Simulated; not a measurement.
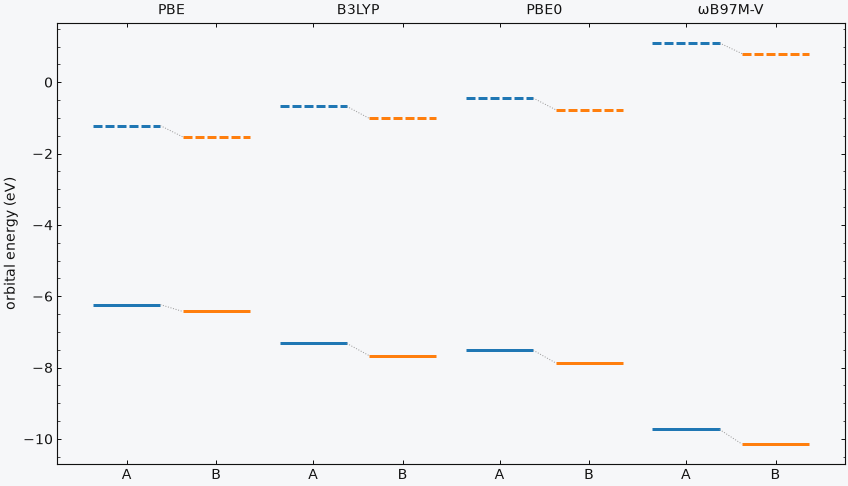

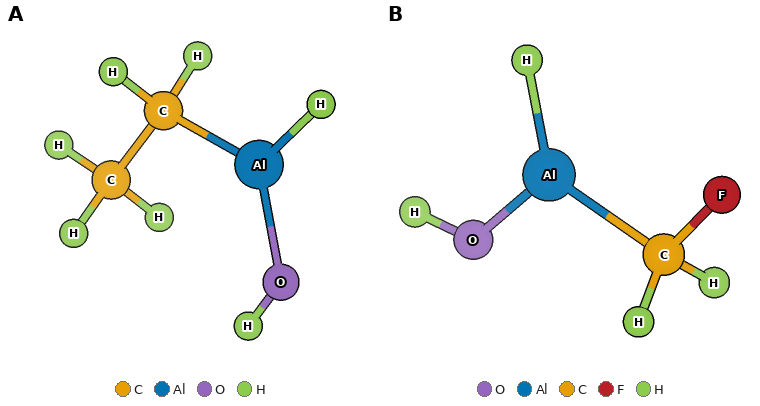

One change: A, C₂H₇AlO (SMILES C[CH2][AlH][OH]), becomes B, CH₄AlFO (SMILES [OH][AlH][CH2]F). CH₃ on C is replaced by F. HOMO (solid) and LUMO (dashed) computed in def2-TZVPP at PBE0-D4/def2-TZVP geometries, both minima by their frequencies, gas phase. Empty levels above zero depend strongly on the basis.

> What does the change do to HOMO and LUMO?

PBE: the HOMO falls by 0.19 eV, the LUMO falls by 0.32 eV, and the separation goes from 5.02 to 4.89 eV. B3LYP: the HOMO falls by 0.34 eV, the LUMO falls by 0.34 eV, and the separation goes from 6.65 to 6.65 eV. PBE0: the HOMO falls by 0.35 eV, the LUMO falls by 0.33 eV, and the separation goes from 7.07 to 7.10 eV. ωB97M-V: the HOMO falls by 0.41 eV, the LUMO falls by 0.30 eV, and the separation goes from 10.84 to 10.95 eV.

> Do the functionals agree on the effect?

They agree on the direction for both levels; the HOMO shift lies between −0.41 and −0.19 eV and the LUMO shift between −0.34 and −0.30 eV, while the separations themselves differ by up to 6.1 eV between functionals.

Caveats: one conformer of each flexible molecule.
